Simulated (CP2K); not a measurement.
# Near-edge X-ray absorption of 2-mercaptopyridine by TDDFT

Aim: the absorption lines of gas-phase 2-mercaptopyridine (S L₂,₃ edge), atom by atom, and how they depend on functional, basis and the core-level correction.

Method: linear-response TDDFT with core-valence separation, all-electron GAPW, in CP2K 2026.2.

## Step 1: Set-up

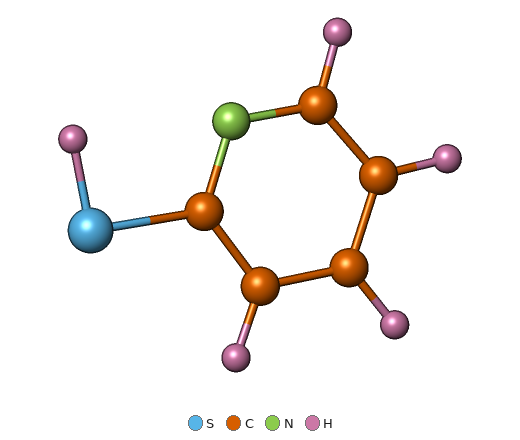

The cell as given, tilted (sulfur blue, carbon orange, nitrogen green, hydrogen pink).

Bond lengths: S1–C2 1.772 Å, C2–C3 1.388 Å, C3–C4 1.392 Å, C4–C5 1.390 Å, C5–C6 1.385 Å, C2–N7 1.351 Å, C6–N7 1.351 Å, S1–H8 1.340 Å, C3–H9 1.085 Å, C4–H10 1.086 Å, C5–H11 1.084 Å, C6–H12 1.086 Å. Angles: S1–C2–C3 120.6°, S1–C2–N7 116.1°, C3–C2–N7 123.2°, C2–S1–H8 93.8°, C2–C3–C4 118.5°, C2–C3–H9 121.0°, C4–C3–H9 120.4°, C3–C4–C5 119.3°, C3–C4–H10 120.3°, C5–C4–H10 120.4°, C4–C5–C6 118.2°, C4–C5–H11 121.1°, C6–C5–H11 120.7°, C5–C6–N7 123.9°.

## Step 2: Geometry

The start structure is a rough guess, built from the bonding pattern.

Input file run.inp:

```
&GLOBAL
  PROJECT mol
  RUN_TYPE GEO_OPT
  PRINT_LEVEL LOW
  PREFERRED_DIAG_LIBRARY SCALAPACK
&END GLOBAL
&MOTION
  &GEO_OPT
    OPTIMIZER BFGS
    MAX_ITER 60
    MAX_FORCE 6.0E-4
    MAX_DR 6.0E-3
    RMS_DR 3.0E-3
  &END GEO_OPT
&END MOTION
&FORCE_EVAL
  &DFT
    BASIS_SET_FILE_NAME BASIS_MOLOPT_UZH
    POTENTIAL_FILE_NAME POTENTIAL_UZH
    CHARGE 0
    &MGRID
      CUTOFF 320
      REL_CUTOFF 40
    &END MGRID
    &SCF
      EPS_SCF 1.0E-6
      MAX_SCF 60
    &END SCF
    &XC
      &XC_FUNCTIONAL PBE
      &END XC_FUNCTIONAL
    &END XC
  &END DFT
  &SUBSYS
    &CELL
      ABC 13 13 13
      PERIODIC XYZ
    &END CELL
    &TOPOLOGY
      &CENTER_COORDINATES
      &END CENTER_COORDINATES
    &END TOPOLOGY
    &COORD
      S     2.836300    0.103000   -0.594000
      C     1.104400    0.026200   -0.227700
      C     0.302100    1.151500   -0.361500
      C    -1.053200    1.041500   -0.061800
      C    -1.558800   -0.182600    0.359400
      C    -0.683200   -1.250800    0.463700
      N     0.635500   -1.173800    0.179900
      H     3.046600   -1.186800   -0.298800
      H     0.716600    2.098000   -0.691900
      H    -1.707100    1.903800   -0.156500
      H    -2.609200   -0.302200    0.600700
      H    -1.029800   -2.227900    0.788500
    &END COORD
    &KIND S
      BASIS_SET TZV2P-MOLOPT-PBE-GTH-q6
      POTENTIAL GTH-PBE-q6
    &END KIND
    &KIND C
      BASIS_SET TZV2P-MOLOPT-PBE-GTH-q4
      POTENTIAL GTH-PBE-q4
    &END KIND
    &KIND N
      BASIS_SET TZV2P-MOLOPT-PBE-GTH-q5
      POTENTIAL GTH-PBE-q5
    &END KIND
    &KIND H
      BASIS_SET TZV2P-MOLOPT-PBE-GTH-q1
      POTENTIAL GTH-PBE-q1
    &END KIND
  &END SUBSYS
&END FORCE_EVAL
```

On the command line:

```
> OMP_NUM_THREADS=2 cp2k.psmp -i run.inp -o run.out
```

Numbers of over 12 decimals in the logs are rounded to 6 here.

The program printed:

```text
 [... set-up and first SCF ...]
    20 DIIS/Diag.  0.49E-06    1.4     0.00000045       -51.5458524075 -9.45E-13
  *** SCF run converged in    20 steps ***
  Electronic density on regular grids:        -36.0000000001       -0.0000000001
  Core density on regular grids:               35.9999999972       -0.0000000028
  Total charge density on r-space grids:       -0.0000000030
  Total charge density g-space grids:          -0.0000000030
  Overlap energy of the core charge distribution:               2.72815e-06
[...]
Total charge density on r-space grids:       -0.0000000026
  Total charge density g-space grids:          -0.0000000026
  Overlap energy of the core charge distribution:               2.35505e-06
  Self energy of the core charge distribution:               -122.710546
  Core Hamiltonian energy:                                     35.895035
  Hartree energy:                                              50.474095
  Exchange-correlation energy:                                -15.205340
  Total energy:                                               -51.546754
 ENERGY| Total FORCE_EVAL ( QS ) energy [hartree]            -51.546754
```

The job ended after 5.6 min (2 threads of Arm Neoverse V1, shared host; peak memory 1.2 GiB).

The optimisation converged. Bond lengths (Å): S1–C2 1.771, C2–C3 1.408, C2–N7 1.343, C3–C4 1.391, C4–C5 1.399, C5–C6 1.395, C6–N7 1.346, S–H 1.352, C–H 1.089 to 1.093.

## Step 3: S L₂,₃ edge, PBEh(45%), aug-cc-pVDZ

One atom of each bonding pattern is excited: S1 (bonded to C and H).

Input file run.inp:

```
&GLOBAL
  PROJECT mol
  RUN_TYPE ENERGY
  PRINT_LEVEL LOW
  PREFERRED_DIAG_LIBRARY SCALAPACK
&END GLOBAL
&FORCE_EVAL
  &DFT
    BASIS_SET_FILE_NAME EMSL_BASIS_SETS
    POTENTIAL_FILE_NAME POTENTIAL
    AUTO_BASIS RI_XAS MEDIUM
    CHARGE 0
    &MGRID
      CUTOFF 300
      REL_CUTOFF 50
      NGRIDS 5
    &END MGRID
    &QS
      METHOD GAPW
    &END QS
    &POISSON
      PERIODIC NONE
      PSOLVER WAVELET
    &END POISSON
    &SCF
      SCF_GUESS ATOMIC
      EPS_SCF 1.0E-07
      MAX_SCF 60
    &END SCF
    &RELATIVISTIC
      METHOD ZORA
      ZORA_TYPE MP
      TRANSFORMATION ATOM
    &END RELATIVISTIC
    &XC
      &XC_FUNCTIONAL
        &HYB_GGA_XC_PBEH
          _BETA 0.45
        &END HYB_GGA_XC_PBEH
      &END XC_FUNCTIONAL
      &HF
        FRACTION 0.45
        &MEMORY
          MAX_MEMORY 4800
        &END MEMORY
      &END HF
    &END XC
    &XAS_TDP
      &DONOR_STATES
        DEFINE_EXCITED BY_INDEX
        ATOM_LIST 1
        STATE_TYPES 2p
        N_SEARCH 11
        LOCALIZE
      &END DONOR_STATES
      TAMM_DANCOFF T
      N_EXCITED 16
      EXCITATIONS RCS_SINGLET
      EXCITATIONS RCS_TRIPLET
      SOC
      GRID S 150 200
      &KERNEL
        RI_REGION 3
        &XC_FUNCTIONAL
          &HYB_GGA_XC_PBEH
            _BETA 0.45
          &END HYB_GGA_XC_PBEH
        &END XC_FUNCTIONAL
        &EXACT_EXCHANGE
          FRACTION 0.45
        &END EXACT_EXCHANGE
      &END KERNEL
    &END XAS_TDP
    &LOCALIZE
    &END LOCALIZE
  &END DFT
  &SUBSYS
    &CELL
      ABC 14 14 14
      PERIODIC NONE
    &END CELL
    &TOPOLOGY
      &CENTER_COORDINATES
      &END CENTER_COORDINATES
    &END TOPOLOGY
    &COORD
      S     2.829287    0.138714   -0.600431
      C     1.103797    0.012752   -0.221268
      C     0.290783    1.150539   -0.381442
      C    -1.062925    1.037255   -0.081323
      C    -1.563386   -0.190189    0.365774
      C    -0.672006   -1.256203    0.489977
      N     0.641102   -1.173329    0.206755
      H     3.073994   -1.153694   -0.289708
      H     0.714271    2.090767   -0.733082
      H    -1.721594    1.897921   -0.197331
      H    -2.616564   -0.319660    0.609329
      H    -1.016760   -2.234873    0.832749
    &END COORD
    &KIND S
      BASIS_SET aug-cc-pVDZ
      POTENTIAL ALL
    &END KIND
    &KIND C
      BASIS_SET aug-cc-pVDZ
      POTENTIAL ALL
    &END KIND
    &KIND N
      BASIS_SET aug-cc-pVDZ
      POTENTIAL ALL
    &END KIND
    &KIND H
      BASIS_SET aug-cc-pVDZ
      POTENTIAL ALL
    &END KIND
  &END SUBSYS
&END FORCE_EVAL
```

The program printed:

```text
[banner, memory and clock lines left out]
 [... set-up lines ...]
 [... banner ...]
 TOTAL NUMBERS AND MAXIMUM NUMBERS
  Total number of            - Atomic kinds:                                   4
                             - Atoms:                                         12
                             - Shell sets:                                    81
                             - Shells:                                        90
                             - Primitive Cartesian functions:                161
                             - Cartesian basis functions:                    224
                             - Spherical basis functions:                    210
  Maximum angular momentum of the orbital basis functions:                     2
 SCF PARAMETERS         Density guess:                                    ATOMIC
                        max_scf:                                              60
                        max_scf_history:                                       0
                        max_diis:                                              4
                        eps_scf:                                        1.00E-07
                        eps_scf_history:                                0.00E+00
                        eps_diis:                                       1.00E-01
                        eps_eigval:                                     1.00E-05
                        level_shift [a.u.]:                             0.000000
                        Mixing method:                           DIRECT_P_MIXING
                        No outer SCF
 Extrapolation method: initial_guess
 Number of electrons:                                                         58
 Number of occupied orbitals:                                                 29
 Number of molecular orbitals:                                                29
 Number of orbital functions:                                                210
 Number of independent orbital functions:                                    210
 SCF WAVEFUNCTION OPTIMIZATION
  Step     Update method      Time    Convergence         Total energy    Change
     1 P_Mix/Diag. 0.40E+00   25.8     2.19919144      -649.9291840001 -6.50E+02
     2 P_Mix/Diag. 0.40E+00    4.4     1.30455262      -648.8352002131  1.09E+00
     3 P_Mix/Diag. 0.40E+00    4.3     0.78025828      -648.3317692407  5.03E-01
     4 P_Mix/Diag. 0.40E+00    4.4     0.46240416      -648.0874419036  2.44E-01
     5 P_Mix/Diag. 0.40E+00    4.2     0.27259340      -647.9622903445  1.25E-01
     6 P_Mix/Diag. 0.40E+00    4.2     0.16366901      -647.8951690908  6.71E-02
     7 P_Mix/Diag. 0.40E+00    4.2     0.10364079      -647.8578691704  3.73E-02
     8 P_Mix/Diag. 0.40E+00    4.2     0.06559393      -647.8366042302  2.13E-02
     9 DIIS/Diag.  0.12E-02    4.3     0.04797323      -647.8242663981  1.23E-02
    10 DIIS/Diag.  0.12E-03    4.2     0.00018913      -647.8064148554  1.79E-02
    11 DIIS/Diag.  0.46E-04    4.2     0.00020285      -647.8064148963 -4.09E-08
    12 DIIS/Diag.  0.24E-04    4.2     0.00009097      -647.8064149050 -8.76E-09
    13 DIIS/Diag.  0.47E-05    4.2     0.00001438      -647.8064149070 -1.94E-09
    14 DIIS/Diag.  0.26E-05    4.2     0.00000709      -647.8064149070 -7.29E-11
    15 DIIS/Diag.  0.18E-05    4.2     0.00000293      -647.8064149071 -1.33E-11
    16 DIIS/Diag.  0.77E-06    4.1     0.00000054      -647.8064149071 -3.87E-12
    17 DIIS/Diag.  0.15E-06    4.1     0.00000053      -647.8064149071 -1.82E-12
    18 DIIS/Diag.  0.11E-06    4.3     0.00000012      -647.8064149071  5.68E-13
    19 DIIS/Diag.  0.39E-07    4.2     0.00000002      -647.8064149071 -5.68E-13
  *** SCF run converged in    19 steps ***
  Electronic density on regular grids:        -39.8850138973       18.1149861027
  Core density on regular grids:               58.0000000000       -0.0000000000
  Hard and soft densities (Lebedev):         -265.2942664711     -247.1792805979
  Total Rho_soft + Rho1_hard - Rho1_soft      -57.9999997705
  Total charge density (r-space):               0.0000002295
  Total Rho_soft + Rho0_soft (g-space):         0.0000003370
  Overlap energy of the core charge distribution:               9.12406e-06
  Self energy of the core charge distribution:               -372.359172
  Core Hamiltonian energy:                                   -271.868711
  Hartree energy:                                             124.521868
  Exchange-correlation energy:                                -10.949555
  Hartree-Fock Exchange energy:                               -26.675352
  GAPW| Exc from hard and soft atomic rho1:                   -23.542842
  GAPW| local Eh = 1 center integrals:                        -66.932660
  Total energy:                                              -647.806415
  !===========================================================================!
  !                              XAS TDP                                      !
  !    Starting TDDFPT driven X-rays absorption spectroscopy calculations     !
  !===========================================================================!
  # Create and initialize the XAS_TDP environment
 LOCALIZE| The spread relative to a set of orbitals is computed
 LOCALIZE| Orbitals to be localized: Those with index between          1 and       11
 LOCALIZE| Spread defined by the Berry phase operator
 LOCALIZE| Optimal unitary transformation generated by Jacobi algorithm
  XAS_TDP| Reference calculation: Restricted Closed-Shell Kohn-Sham
  XAS_TDP| Tamm-Dancoff Approximation (TDA): On
  XAS_TDP| Transition Dipole Representation: VELOCITY
  XAS_TDP| EPS_PGF_XAS: 1.0E-05 (= EPS_PGF_ORB)
  XAS_TDP| EPS_FILTER: 1.0E-10
  XAS_TDP| Radial Grid(s) Info: Kind,  na,  nr
                                   S, 150, 200
  XAS_TDP| RI Region's Radius:  3.00 Ang
  XAS_TDP| XC Kernel Functional(s) used for the kernel:
 [... set-up lines ...]
  XAS_TDP| Exact Exchange Kernel: Yes
  EXACT_EXCHANGE| Scale: 0.450
  EXACT_EXCHANGE| Potential : Coulomb
  EXACT_EXCHANGE| EPS_SCREENING: 1.0E-08
  XAS_TDP| Overlap matrix occupation:  1.00
  # Localizing core orbitals for better identification
    Spread Functional     sum_in -w_i ln(|z_in|^2)    sum_in w_i(1-|z_in|^2)
                          sum_in w_i(1-|z_in|^2)/n
    Initial Spread (Berry) :                 1.6020413487        1.5988985044
                                             0.1453544095
    Localization by iterative Jacobi rotation
    Localization  for spin   1 converged in   2467 iterations
    Spread Functional     sum_in -w_i ln(|z_in|^2)    sum_in w_i(1-|z_in|^2)
                          sum_in w_i(1-|z_in|^2)/n
    Total Spread (Berry) :                   1.3710074433        1.3690089638
                                             0.1244553603
  # Diagonalize localized MOs wrt the KS matrix in the subspace of each excited
    atom for better donor state identification.
  # Assign the relevant subset of the   11  lowest energy MOs to excited atoms
                    Associated    Associated        Distance to   MO spread (Ang^2)
  Spin  MO index    atom index     atom kind    MO center (Ang)   -w_i ln(|z_ij|^2)
     1         1             1             S          3.840E-06           3.556E-03
     1         8             1             S          2.082E-03           7.635E-02
     1         9             1             S          1.412E-04           6.827E-02
     1        10             1             S          1.905E-03           6.819E-02
     1        11             1             S          3.897E-05           6.806E-02
  # Integrating the xc kernel on the atomic grids ...
      Excited atom, natoms in RI_REGION:
                 1                    6
  # Computing the RI 3-center Coulomb integrals ...
  # Computing the RI 3-center Exchange integrals for batch    1(/   1) of 1 atoms of kind: S
  # Start of calculations for donor state of type 2p for atom   1 of kind S
    The following localized MO(s) have been associated with the donor state(s)
    based on the overlap with the components of a minimal STO basis:
                                             Spin   MO index     overlap(sum)
                                                1          9          1.63139
                                                1         10          1.39364
                                                1         11          1.39254
    The next best overlap for spin 1 is 0.00817 for MO with index    8
    Mulliken population analysis retricted to the associated MO(s) yields:
                                                  Spin  MO index     charge
                                                     1         9      1.001
                                                     1        10      1.001
                                                     1        11      1.000
    Calculations done:
    First singlet XAS excitation energy (eV):                163.878573
    First triplet XAS excitation energy (eV):                163.675071
    First SOC XAS excitation energy (eV):                    163.321318
  !===========================================================================!
  !     End of TDDFPT driven X-rays absorption spectroscopy calculations      !
  !===========================================================================!
 ENERGY| Total FORCE_EVAL ( QS ) energy [hartree]           -647.806415
```

Run time: 1.9 min. Hardware: 2 threads; peak memory 2.5 GiB; 3.3 min of CPU time.

210 basis functions. The leading line of an atom is its first one with 35 % of the strongest within 2.5 eV of its lowest line over the strength cut. The first lines with a strength over 0.0003, states within 0.01 eV together:

| atom | energy (eV) | states | strength, one atom |
| --- | --- | --- | --- |
| S1 (bonded to C and H) | 163.49 | 1 | 0.0017 |
|  | 163.76 | 1 | 0.0014 |
|  | 164.57 | 1 | 0.0013 |
|  | 164.73 | 1 | 0.0003 |
|  | 164.84 | 4 | 0.0005 |
|  | 164.90 | 1 | 0.0036 |
|  | 165.11 | 1 | 0.0016 |

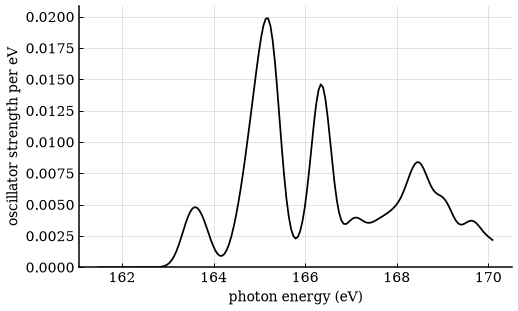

The S L₂,₃ spectrum of all atoms, Gaussian full width 0.5 eV.

## Step 4: GW2X correction, S L₂,₃ edge

Changed: GW2X switched on. The orbitals of the earlier run with this functional and basis are copied in, so most of the SCF is skipped.

Edit run.inp of step 3 so:

```diff
@@ -25,3 +25,3 @@
     &SCF
-      SCF_GUESS ATOMIC
+      SCF_GUESS RESTART
       EPS_SCF 1.0E-07
@@ -72,2 +72,4 @@
       &END KERNEL
+      &GW2X
+      &END GW2X
     &END XAS_TDP
```

The program printed:

```text
 [... SCF ...]
 Total energy:                                              -647.806415
 [...]
  # Start of calculations for donor state of type 2p for atom   1 of kind S
    The following localized MO(s) have been associated with the donor state(s)
    based on the overlap with the components of a minimal STO basis:
                                             Spin   MO index     overlap(sum)
                                                1          9          1.63139
                                                1         10          1.39364
                                                1         11          1.39254
    The next best overlap for spin 1 is 0.00817 for MO with index    8
    Mulliken population analysis retricted to the associated MO(s) yields:
                                                  Spin  MO index     charge
                                                     1         9      1.001
                                                     1        10      1.001
                                                     1        11      1.000
    - GW2X correction for donor MO with spin  1 and MO index    9:
                             iteration                convergence (eV)
                                     1                        8.855880
                                     2                        0.963704
                                     3                        0.005225
      Final GW2X shift for this donor MO (eV):   3.388011
    - GW2X correction for donor MO with spin  1 and MO index   10:
                             iteration                convergence (eV)
                                     1                        8.876048
[...]
Final GW2X shift for this donor MO (eV):   3.423972
    - GW2X correction for donor MO with spin  1 and MO index   11:
                             iteration                convergence (eV)
[...]
2                        0.985891
                                     3                        0.005485
      Final GW2X shift for this donor MO (eV):   3.447011
    Calculations done:
    First singlet XAS excitation energy (eV):                167.325583
    First triplet XAS excitation energy (eV):                167.063261
    First SOC XAS excitation energy (eV):                    166.726860
    Ionization potentials for XPS (GW2X + SOC):              172.194043
                                                             171.132057
                                                             171.027482
  !===========================================================================!
  !     End of TDDFPT driven X-rays absorption spectroscopy calculations      !
  !===========================================================================!
 ENERGY| Total FORCE_EVAL ( QS ) energy [hartree]           -645.917226
```

Wall time 39 s (2 threads); peak memory 2.6 GiB.

The closing ENERGY line (-645.917 Ha) differs from the SCF total energy (-647.806 Ha); it is printed after the GW2X step and isn't used here.

The lowest line over the strength cut lies at 166.92 eV, against 163.49 eV (PBEh(45%), aug-cc-pVDZ).

Core ionisation energies at this level: S1 171.03/171.13/172.19 eV; the 2p½ level lies 1.11 eV above the 2p3/2 pair.

[end of part 1 of 2]

[Banner, clock and machine lines of the logs are left out without a mark of their own.]

[Logs are printed without paths, hosts, clocks, repeated set-up lines and the standing remarks that a program may print on its own settings, such as how far it seeks lower states.]

[Hosts, paths, dates, database ids (printed as entryN), source tags and the programs' standing remarks are cut or masked in the printed files.]
